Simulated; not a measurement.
# Vibrational modes of Sc₂C

A single layer of Sc₂C with a hexagonal cell, 2.4 Å from its lowest to its highest nuclei. Drawn is one of the zone-centre modes. The arrows give direction and relative size of each atom's displacement. Modes computed with PBEsol by density-functional perturbation theory on 6 × 6 × 1 wavevectors (a plane-wave cutoff of 420 eV and 18 × 18 × 1 k-points).

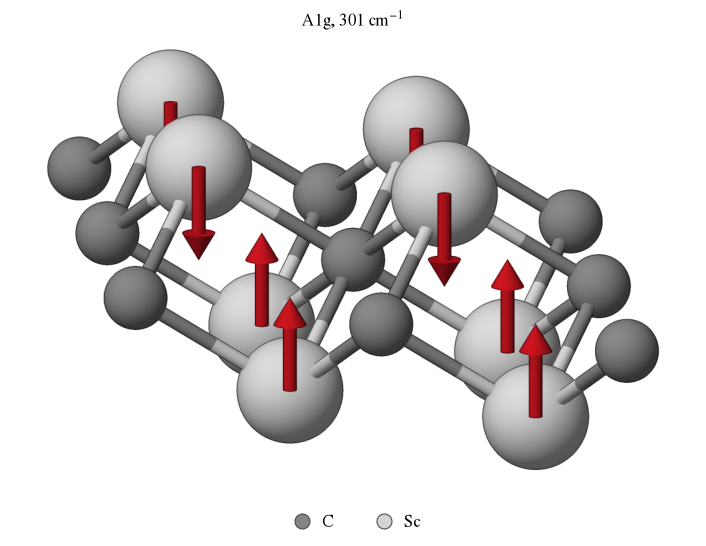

The A1g mode at 301 cm⁻¹: the C atom stays at rest and the Sc atoms move.

Run time: 9.8 min on 8 threads of Arm Neoverse V2, shared host (DFPT phonons, PBEsol, Sc2C, 3 atoms, k-mesh 18×18×1, cutoff 420 eV, q-mesh 6×6×1).
